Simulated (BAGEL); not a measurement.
# RI-MP2/6-311+G(d,p) (density fitting with qzvpp-jkfit) run of [SiNH2F2]− (SMILES N[Si-](F)F)

What is the energy change on altering one bond length of [SiNH2F2]− at RI-MP2/6-311+G** (density fitting with qzvpp-jkfit)? 

The results are computed with BAGEL 1.2.2.

1 further run of the same task is left out (set aside as unsound or not needed).

## 1. The molecule

[SiNH2F2]−: 6 atoms, total charge -1, spin state singlet. SMILES: `N[Si-](F)F`. The shape is that of a GFN2-xTB optimisation. This is one conformer, not always the lowest.

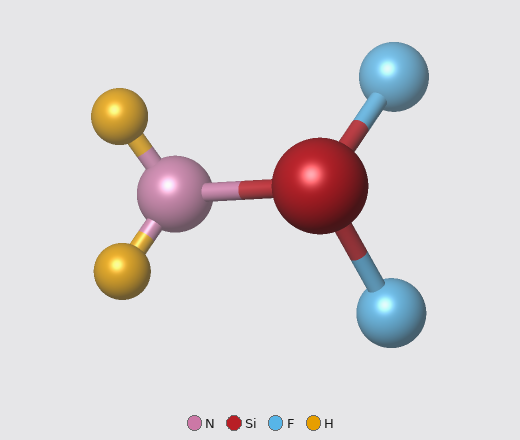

Viewed from a chosen angle; nitrogen pink, silicon red, fluorine blue, hydrogen amber.

## 2. A single-point energy at RI-MP2/6-311+G(d,p) (density fitting with qzvpp-jkfit)

Contents of calc.json:

```json
{ "bagel": [

{
  "title": "molecule",
  "basis": "6-311+gss.json",
  "df_basis": "qzvpp-jkfit",
  "angstrom": true,
  "geometry": [
    { "atom": "N", "xyz": [      -0.266510,       0.819350,       0.078260 ] },
    { "atom": "Si", "xyz": [       0.644640,      -0.685540,      -0.340940 ] },
    { "atom": "F", "xyz": [       0.596070,      -1.356640,       1.225280 ] },
    { "atom": "F", "xyz": [      -0.706840,      -1.563700,      -0.897650 ] },
    { "atom": "H", "xyz": [       0.267330,       1.437590,       0.678000 ] },
    { "atom": "H", "xyz": [      -0.534690,       1.348950,      -0.742950 ] }
  ]
},

{ "title": "hf", "charge": -1 },

{ "title": "mp2", "charge": -1, "ncore": 8 }

]}
```

The basis set 6-311+G** is read from a file made from the Basis Set Exchange's data (not shown).

Command:

```console
$ BAGEL_NUM_THREADS=1 BAGEL calc.json > calc.out
```

Output:

```text
* using 1 threads per process

  ===============================================================
  ===============================================================

  *** Geometry ***

  { "atom" : "N", "xyz" : [     -0.503631,      1.548347,      0.147890 ] },
  { "atom" : "Si", "xyz" : [      1.218193,     -1.295483,     -0.644283 ] },
  { "atom" : "F", "xyz" : [      1.126409,     -2.563678,      2.315444 ] },
  { "atom" : "F", "xyz" : [     -1.335734,     -2.954965,     -1.696313 ] },
  { "atom" : "H", "xyz" : [      0.505180,      2.716651,      1.281234 ] },
  { "atom" : "H", "xyz" : [     -1.010418,      2.549146,     -1.403972 ] },

  Number of auxiliary basis functions:      395

  Since a DF basis is specified, we compute 2- and 3-index integrals:
    o Being stored without compression. Storage requirement is 0.037 GB

  Number of basis functions:      108
  Number of electrons      :       41

    * METHOD: MOLECULE                             0.18

  *** RHF ***

  === Nuclear Repulsion ===
   169.4295606867

      * DIIS with orbital gradients will be used.

  === RHF iteration (6-311+gss.json) ===
      0       -542.96133599          0.04200138           0.08
      1       -543.29944429          0.03253259           0.07
      2       -543.63926298          0.00207378           0.07
      3       -543.64433370          0.00062863           0.07
      4       -543.64477434          0.00029002           0.08
      5       -543.64485625          0.00007968           0.07
      6       -543.64486634          0.00002001           0.07
      7       -543.64486692          0.00000512           0.07
      8       -543.64486697          0.00000193           0.07
      9       -543.64486698          0.00000090           0.07
     10       -543.64486698          0.00000032           0.07
     11       -543.64486698          0.00000013           0.07
     12       -543.64486698          0.00000006           0.07
     13       -543.64486698          0.00000002           0.07
     14       -543.64486698          0.00000001           0.07
    * SCF iteration converged.

    * Permanent dipole moment:
           (    0.133515,    -0.974278,    -0.025613) a.u.

    * METHOD: HF                                   1.27

  *** RHF ***

  === Nuclear Repulsion ===
   169.4295606867

      * DIIS with orbital gradients will be used.

  === RHF iteration (6-311+gss.json) ===
      0       -543.64486698          0.00000000           0.07
    * SCF iteration converged.

    * Permanent dipole moment:
           (    0.133516,    -0.974278,    -0.025613) a.u.

  === DF-MP2 calculation ===

    * freezing 8 orbitals
    * 3-index integral transformation done
    * assembly done

      MP2 correlation energy:   -0.7046458644      0.06

      MP2 total energy:       -544.3495128422

    * METHOD: MP2                                  0.22

  ===============================================================
```

Wall time 1.8 s (1 thread of Arm Neoverse V1, shared host); peak memory 0.12 GiB.

## 3. The distorted shape, same level

Contents of mp2.json:

```json
{ "bagel": [

{
  "title": "molecule",
  "basis": "6-311+gss.json",
  "df_basis": "qzvpp-jkfit",
  "angstrom": true,
  "geometry": [
    { "atom": "N", "xyz": [      -0.208226,       1.624671,      -1.801207 ] },
    { "atom": "Si", "xyz": [       0.702924,       0.119781,      -2.220407 ] },
    { "atom": "F", "xyz": [       0.596070,      -1.356640,       1.225280 ] },
    { "atom": "F", "xyz": [      -0.648556,      -0.758379,      -2.777117 ] },
    { "atom": "H", "xyz": [       0.325614,       2.242911,      -1.201467 ] },
    { "atom": "H", "xyz": [      -0.476406,       2.154271,      -2.622417 ] }
  ]
},

{ "title": "hf", "charge": -1 },

{ "title": "mp2", "charge": -1, "ncore": 8 }

]}
```

The basis set 6-311+G** is read from a file made from the Basis Set Exchange's data (not shown).

Command:

```console
$ BAGEL_NUM_THREADS=1 BAGEL mp2.json > mp2.out
```

Output:

```text
* using 1 threads per process

  ===============================================================
  ===============================================================

  *** Geometry ***

  { "atom" : "N", "xyz" : [     -0.393490,      3.070183,     -3.403788 ] },
  { "atom" : "Si", "xyz" : [      1.328334,      0.226353,     -4.195961 ] },
  { "atom" : "F", "xyz" : [      1.126409,     -2.563678,      2.315444 ] },
  { "atom" : "F", "xyz" : [     -1.225593,     -1.433129,     -5.247991 ] },
  { "atom" : "H", "xyz" : [      0.615321,      4.238488,     -2.270444 ] },
  { "atom" : "H", "xyz" : [     -0.900277,      4.070982,     -4.955650 ] },

  Number of auxiliary basis functions:      395

  Since a DF basis is specified, we compute 2- and 3-index integrals:
    o Being stored without compression. Storage requirement is 0.037 GB

  Number of basis functions:      108
  Number of electrons      :       41

    * METHOD: MOLECULE                             0.19

  *** RHF ***

  === Nuclear Repulsion ===
   134.9701209410

      * DIIS with orbital gradients will be used.

  === RHF iteration (6-311+gss.json) ===
      0       -542.78911941          0.04330344           0.07
      1       -542.95731886          0.04000698           0.07
      2       -543.52399761          0.00449239           0.07
      3       -543.53276455          0.00189009           0.07
      4       -543.53489663          0.00036983           0.07
      5       -543.53509643          0.00011983           0.07
      6       -543.53511453          0.00005511           0.07
      7       -543.53511738          0.00002791           0.07
      8       -543.53511802          0.00001052           0.07
      9       -543.53511812          0.00000305           0.07
     10       -543.53511813          0.00000131           0.07
     11       -543.53511813          0.00000064           0.07
     12       -543.53511813          0.00000029           0.07
     13       -543.53511813          0.00000009           0.07
     14       -543.53511813          0.00000005           0.07
     15       -543.53511813          0.00000002           0.07
     16       -543.53511813          0.00000001           0.07
    * SCF iteration converged.

    * Permanent dipole moment:
           (   -0.105875,    -3.094814,     4.534689) a.u.

    * METHOD: HF                                   1.32

  *** RHF ***

  === Nuclear Repulsion ===
   134.9701209410

      * DIIS with orbital gradients will be used.

  === RHF iteration (6-311+gss.json) ===
      0       -543.53511813          0.00000001           0.06
    * SCF iteration converged.

    * Permanent dipole moment:
           (   -0.105875,    -3.094814,     4.534689) a.u.

  === DF-MP2 calculation ===

    * freezing 8 orbitals
    * 3-index integral transformation done
    * assembly done

      MP2 correlation energy:   -0.7118450343      0.06

      MP2 total energy:       -544.2469631670

    * METHOD: MP2                                  0.20

  ===============================================================
```

Run time: 1.9 s. Hardware: 1 thread of Arm Neoverse V1, shared host; peak memory 0.12 GiB.

## 4. What came out

At RI-MP2/6-311+G** (density fitting with qzvpp-jkfit), 8 core orbitals frozen:

| quantity | value |
| --- | --- |
| first shape: total energy | -544.34951 Eh |
| first shape: correlation energy (8 core orbitals frozen) | -704.6 mEh |
| distorted shape: total energy | -544.24696 Eh |
| distorted shape: correlation energy (8 core orbitals frozen) | -711.8 mEh |
| energy change with the Si2–F3 bond stretched from 1.705 to 3.750 Å | 2.791 eV |

In words: With the Si2–F3 bond stretched from 1.705 to 3.750 Å the energy rises by 2.79 eV (269 kJ/mol). The first shape isn't relaxed at this level, so the change isn't measured from a minimum.
